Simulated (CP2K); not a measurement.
# H3O+ (oxonium): HF/STO-3G

What is the energy change on altering one bond length of H3O+ (oxonium) at HF/STO-3G? 

The calculation is run with CP2K 2026.2.

5 further runs of the same task are left out: 1 that didn't finish, 4 set aside as unsound or not needed.

### 1 Starting point

H3O+: 4 atoms, total charge +1, spin state singlet. SMILES: `[OH3+]`. The coordinates come from a PBE0-D4/def2-TZVP relaxation.

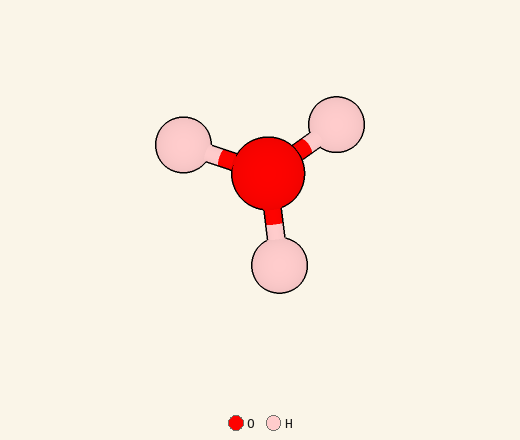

Viewed from a chosen angle; oxygen red, hydrogen pink.

### 2 The energy at HF/STO-3G

gas.inp

```
&GLOBAL
 PROJECT_NAME gas
 RUN_TYPE ENERGY
 PRINT_LEVEL MEDIUM
&END GLOBAL

&FORCE_EVAL
 METHOD QUICKSTEP
 &DFT
  BASIS_SET_FILE_NAME ./sto_3g.basis
  POTENTIAL_FILE_NAME POTENTIAL
  CHARGE 1
  MULTIPLICITY 1
  &QS
   METHOD GAPW
   EPS_DEFAULT 1.0E-10
  &END QS
  &MGRID
   CUTOFF 280
   REL_CUTOFF 50
   NGRIDS 4
  &END MGRID
  &POISSON
   PERIODIC NONE
   POISSON_SOLVER MULTIPOLE
  &END POISSON
  &SCF
   SCF_GUESS ATOMIC
   EPS_SCF 1.0E-07
   MAX_SCF 150
   ADDED_MOS 5
   &DIAGONALIZATION
    ALGORITHM STANDARD
   &END DIAGONALIZATION
   &MIXING
    METHOD DIRECT_P_MIXING
    ALPHA 0.4
   &END MIXING
  &END SCF
  &XC
   &XC_FUNCTIONAL NONE
   &END XC_FUNCTIONAL
   &HF
    FRACTION 1
    &SCREENING
     EPS_SCHWARZ 1.0E-10
     SCREEN_ON_INITIAL_P F
    &END SCREENING
    &INTERACTION_POTENTIAL
     POTENTIAL_TYPE COULOMB
    &END INTERACTION_POTENTIAL
    &MEMORY
     MAX_MEMORY 1050
    &END MEMORY
   &END HF
  &END XC
  &PRINT
   &MOMENTS
    PERIODIC F
    REFERENCE COM
    MAX_MOMENT 1
   &END MOMENTS
   &MO ON
    ENERGIES T
    OCCUPATION_NUMBERS T
    NDIGITS 6
    &EACH
     QS_SCF 0
    &END EACH
    ADD_LAST NUMERIC
   &END MO
   &LOWDIN ON
   &END LOWDIN
   &HIRSHFELD OFF
   &END HIRSHFELD
  &END PRINT
 &END DFT
 &SUBSYS
  &CELL
   ABC [angstrom] 7.6 8.4 8.6
   PERIODIC NONE
  &END CELL
  &COORD
   O      4.076885     3.930805     4.228420
   H      4.113975     4.905945     4.296320
   H      3.486025     3.619215     3.513800
   H      3.902775     3.494055     5.086200
  &END COORD
  &KIND O
   BASIS_SET STO-3G
   POTENTIAL ALL
   LEBEDEV_GRID 194
   RADIAL_GRID 100
  &END KIND
  &KIND H
   BASIS_SET STO-3G
   POTENTIAL ALL
   LEBEDEV_GRID 194
   RADIAL_GRID 100
  &END KIND
 &END SUBSYS
&END FORCE_EVAL
```

On the command line:

```
$ OMP_NUM_THREADS=1 cp2k.psmp -i gas.inp -o gas.out
```

Output:

```text
CP2K| version string:                                       CP2K version 2026.2
[...]
 GLOBAL| Method name                                                        CP2K
[...]
 GLOBAL| Run type                                                         ENERGY
[...]
 *** WARNING in qs_environment.F:2210 :: More added MOs requested than     ***
 *** available. The full set of unoccupied MOs will be used. Use           ***
 *** 'ADDED_MOS -1' to always use all available MOs and to get rid of this ***
[...]
 DFT| Spin restricted Kohn-Sham (RKS) calculation                            RKS
 DFT| Multiplicity                                                             1
[...]
 DFT| Charge                                                                   1
[...]
 QS| Method:                                                                GAPW
[...]
 QS| Density cutoff [a.u.]:                                                140.0
[...]
 QS| Relative density cutoff [a.u.]:                                        25.0
[...]
                             - Atoms:                                          4
[...]
                             - Spherical basis functions:                      8
[...]
 Number of electrons:                                                         10
[...]
     1 P_Mix/Diag. 0.40E+00    0.2     0.74179552       -70.7251113758 -7.07E+01
[...]
    12 DIIS/Diag.  0.11E-07    0.1     0.00000003       -75.3295775834 -1.39E-12
  *** SCF run converged in    12 steps ***
[...]
  Overlap energy of the core charge distribution:               0.00000008234522
  Self energy of the core charge distribution:                -77.14154210447671
  Core Hamiltonian energy:                                     -4.91610176075334
  Hartree energy:                                              22.00853098679687
  Exchange-correlation energy:                                  0.00000000000000
  Hartree-Fock Exchange energy:                                -8.99861733310565
[...]
                     Mulliken Population Analysis
 #  Atom  Element  Kind  Atomic population                           Net charge
       1     O        1          8.262154                             -0.262154
       2     H        2          0.579284                              0.420716
       3     H        2          0.579286                              0.420714
       4     H        2          0.579275                              0.420725
 # Total charge                             10.000000                  1.000000
[...]
  Dipole moment [Debye]
    X= -0.1684080E+01 Y=  0.5247797E+00 Z=  0.4882119E+00  Total=      1.8302647
 ENERGY| Total FORCE_EVAL ( QS ) energy [hartree]            -75.329577583413965
[...]
```

Wall time 2.2 s (1 thread of Arm Neoverse V1, shared host); peak memory 0.36 GiB.

### 3 The distorted shape, same level

job.inp

```
&GLOBAL
 PROJECT job
 RUN_TYPE ENERGY
 PRINT_LEVEL MEDIUM
&END
&FORCE_EVAL
 METHOD QS
 &DFT
  BASIS_SET_FILE_NAME ./sto_3g.basis
  POTENTIAL_FILE_NAME POTENTIAL
  CHARGE 1
  &QS
   METHOD GAPW
   EPS_DEFAULT 1.0E-10
  &END
  &MGRID
   CUTOFF 280
   REL_CUTOFF 50
   NGRIDS 4
  &END
  &POISSON
   PERIODIC NONE
   POISSON_SOLVER MULTIPOLE
  &END
  ! self-consistent field
  &SCF
   SCF_GUESS ATOMIC
   EPS_SCF 1.0E-07
   MAX_SCF 150
   ADDED_MOS 5
   &DIAGONALIZATION
    ALGORITHM STANDARD
   &END
   &MIXING
    METHOD DIRECT_P_MIXING
    ALPHA 0.4
   &END
  &END
  &XC
   &XC_FUNCTIONAL NONE
   &END
   ! exact exchange
   &HF
    FRACTION 1
    &SCREENING
     EPS_SCHWARZ 1.0E-10
    &END
    &MEMORY
     MAX_MEMORY 1050
    &END
   &END
  &END
  &PRINT
   &MOMENTS
    PERIODIC F
    REFERENCE COM
    MAX_MOMENT 1
   &END
   &MO ON
    ENERGIES T
    OCCUPATION_NUMBERS T
    NDIGITS 6
    &EACH
     QS_SCF 0
    &END
    ADD_LAST NUMERIC
   &END
   &LOWDIN ON
   &END
   &HIRSHFELD OFF
   &END
   &MO_MOLDEN ON
    NDIGITS 8
   &END
  &END
 &END
 ! atoms, cell and kinds
 &SUBSYS
  &CELL
   ABC 7.7 8.4 8.7
   PERIODIC NONE
  &END
  &COORD
   O      4.171189     3.930805     4.332004
   H      4.208279     4.905945     4.399904
   H      3.491722     3.572488     3.510216
   H      3.997078     3.494055     5.189784
  &END
  &KIND O
   BASIS_SET STO-3G
   POTENTIAL ALL
   LEBEDEV_GRID 194
   RADIAL_GRID 100
  &END
  &KIND H
   BASIS_SET STO-3G
   POTENTIAL ALL
   LEBEDEV_GRID 194
   RADIAL_GRID 100
  &END
 &END
&END
```

On the command line:

```
$ OMP_NUM_THREADS=1 cp2k.psmp job.inp > job.out
```

Output:

```text
CP2K| version string:                                       CP2K version 2026.2
[...]
 GLOBAL| Method name                                                        CP2K
[...]
 GLOBAL| Run type                                                         ENERGY
[...]
 *** WARNING in qs_environment.F:2210 :: More added MOs requested than     ***
 *** available. The full set of unoccupied MOs will be used. Use           ***
 *** 'ADDED_MOS -1' to always use all available MOs and to get rid of this ***
[...]
 DFT| Spin restricted Kohn-Sham (RKS) calculation                            RKS
 DFT| Multiplicity                                                             1
[...]
 DFT| Charge                                                                   1
[...]
 QS| Method:                                                                GAPW
[...]
 QS| Density cutoff [a.u.]:                                                140.0
[...]
 QS| Relative density cutoff [a.u.]:                                        25.0
[...]
                             - Atoms:                                          4
[...]
                             - Spherical basis functions:                      8
[...]
 Number of electrons:                                                         10
[...]
     1 P_Mix/Diag. 0.40E+00    0.2     0.75711931       -70.6052328212 -7.06E+01
[...]
    16 DIIS/Diag.  0.79E-07    0.1     0.00000002       -75.3138650248 -2.09E-12
  *** SCF run converged in    16 steps ***
[...]
  Overlap energy of the core charge distribution:               0.00000005499363
  Self energy of the core charge distribution:                -77.14154210447671
  Core Hamiltonian energy:                                     -4.99733703121192
  Hartree energy:                                              22.08842469419690
  Exchange-correlation energy:                                  0.00000000000000
  Hartree-Fock Exchange energy:                                -8.95411200905362
[...]
                     Mulliken Population Analysis
 #  Atom  Element  Kind  Atomic population                           Net charge
       1     O        1          8.235955                             -0.235955
       2     H        2          0.592064                              0.407936
       3     H        2          0.579930                              0.420070
       4     H        2          0.592051                              0.407949
 # Total charge                             10.000000                  1.000000
[...]
  Dipole moment [Debye]
    X= -0.1858150E+01 Y=  0.4023585E+00 Z=  0.2229423E+00  Total=      1.9142407
 ENERGY| Total FORCE_EVAL ( QS ) energy [hartree]            -75.313865024825219
[...]
```

Wall time 2.7 s (1 thread of Arm Neoverse V1, shared host); peak memory 0.36 GiB.

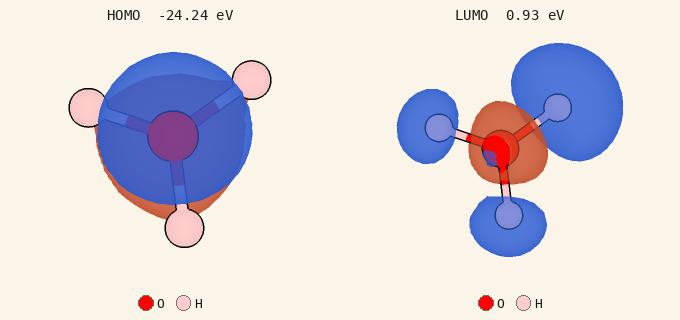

Frontier orbitals of this run, surfaces at ±0.2 Å^-3/2.

### 4 Summary of results

Level: HF/STO-3G.

| quantity | value |
| --- | --- |
| first shape: total energy | -75.32958 Eh |
| first shape: HOMO energy | -24.87 eV |
| first shape: LUMO energy | 2.67 eV |
| first shape: HOMO–LUMO gap | 27.54 eV |
| distorted shape: total energy | -75.31387 Eh |
| distorted shape: HOMO energy | -24.24 eV |
| distorted shape: LUMO energy | 0.93 eV |
| distorted shape: HOMO–LUMO gap | 25.17 eV |
| energy change with the O1–H3 bond stretched from 0.978 to 1.125 Å | 0.428 eV |

**Reading.** With the O1–H3 bond stretched from 0.978 to 1.125 Å the energy rises by 0.43 eV (9.9 kcal/mol). The first shape isn't relaxed at this level, so the change isn't measured from a minimum. The minimal basis adds a large error of its own.
